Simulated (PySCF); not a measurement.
**C₂H₂O₃: NMR shielding calculation**

System: C₂H₂O₃ (formic anhydride), SMILES O=COC=O.
Method: GIAO B97-D/STO-3G NMR shielding, non-relativistic, gas phase (PySCF 2.14.0).

The geometry comes from this level: GFN2-xTB. It belongs to a series of runs on one base structure; here: B97-D/STO-3G; aux def2-universal-jkfit; guess huckel. Figures and captions count atoms from 1; the log counts them from 0 in places.

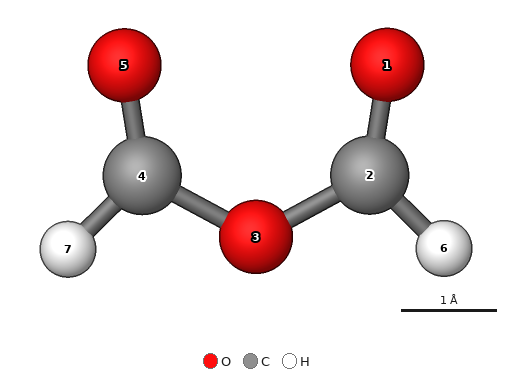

*The structure (ball-and-stick view, seen on its broad side; atoms are numbered from 1 in the order of the input).*

Bond lengths as drawn: C–H 1.10 Å and C–O 1.18 to 1.36 Å.

**Key numbers**

| quantity | value |
| --- | --- |
| outcome | converged |
| total energy | −298.849237 hartree |
| HOMO | −3.53 eV |
| LUMO | 0.56 eV |
| dipole moment | 2.00 D |
| isotropic shielding, O | −32.1 to 148.3 ppm |
| isotropic shielding, C | 128.7 ppm |
| isotropic shielding, H | 25.0 ppm |
| hardware | 1 CPU thread, shared host |
| wall time | 1.8 s |
| peak memory | 0.36 GiB |

**Notes**

Settings noted for this run: B97-D/STO-3G; aux def2-universal-jkfit; guess huckel.

**The input**
```
{"job": {"kind": "nmr", "xc": "B97-D", "basis": "STO-3G", "pop": false, "scf": {"aux": "def2-universal-jkfit", "guess": "huckel"}}, "charge": 0, "multiplicity": 1}
O     -1.403379     1.124503    -0.013169
C     -1.193448    -0.033489     0.090552
O      0.014632    -0.665110     0.063171
C      1.195023    -0.001008    -0.094601
O      1.356220     1.162400    -0.222465
H     -1.956283    -0.817731     0.229770
H      1.990569    -0.764659    -0.080336
```

The first line tells a small driver script what to run in PySCF; the rest is the geometry in Å.

Run as:
```bash
OMP_NUM_THREADS=1 python <driver script> task.json out
```

**Log**
```
final grid: 66784 points
cycle   1  E = -291.2010670252  dE =  3.043e+00  |g| = 4.850e+00  |ddm| = 9.227e+00
cycle   2  E = -295.1907223568  dE = -3.990e+00  |g| = 2.499e+00  |ddm| = 9.277e+00
cycle   3  E = -297.6325302457  dE = -2.442e+00  |g| = 2.227e+00  |ddm| = 6.459e+00
cycle   4  E = -298.5471009300  dE = -9.146e-01  |g| = 1.078e+00  |ddm| = 1.918e+00
cycle   5  E = -298.6321371907  dE = -8.504e-02  |g| = 9.230e-01  |ddm| = 9.028e-01
cycle   6  E = -298.8359708835  dE = -2.038e-01  |g| = 2.278e-01  |ddm| = 7.787e-01
cycle   7  E = -298.8481003926  dE = -1.213e-02  |g| = 6.261e-02  |ddm| = 2.195e-01
cycle   8  E = -298.8491254307  dE = -1.025e-03  |g| = 1.910e-02  |ddm| = 8.168e-02
cycle   9  E = -298.8492350942  dE = -1.097e-04  |g| = 2.357e-03  |ddm| = 2.511e-02
cycle  10  E = -298.8492367644  dE = -1.670e-06  |g| = 5.227e-05  |ddm| = 3.106e-03
cycle  11  E = -298.8492367654  dE = -9.465e-10  |g| = 2.322e-05  |ddm| = 1.449e-04
converged SCF energy = -298.8492367654

GIAO shielding tensors (ppm)
atom      isotropic    diamagn.    paramagn.     s11        s22        s33       span
  0 O      -32.093     384.058    -416.150   -356.022   -151.037    410.782    766.804
  1 C      128.756     256.397    -127.641     46.382    150.145    189.740    143.358
  2 O      148.345     379.627    -231.282      2.790    109.314    332.932    330.141
  3 C      128.746     256.387    -127.642     46.364    150.136    189.736    143.371
  4 O      -32.104     384.054    -416.159   -356.085   -150.986    410.759    766.844
  5 H       24.953      29.247      -4.294     22.736     23.002     29.123      6.387
  6 H       24.953      29.247      -4.293     22.738     22.998     29.124      6.386
```

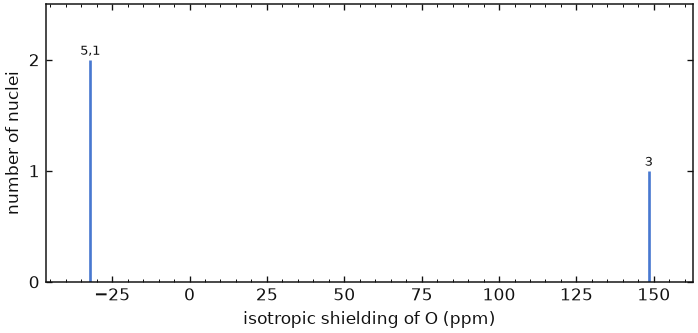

*Isotropic shieldings of the oxygen nuclei in this fixed geometry, labelled by atom number; shielding grows to the right, so chemical shift grows to the left.*

The least shielded is O5 (−32.1 ppm), the most shielded O3 (148.3 ppm).

Hardware: one thread of Intel Xeon Platinum 8488C. The machine was shared with other jobs.
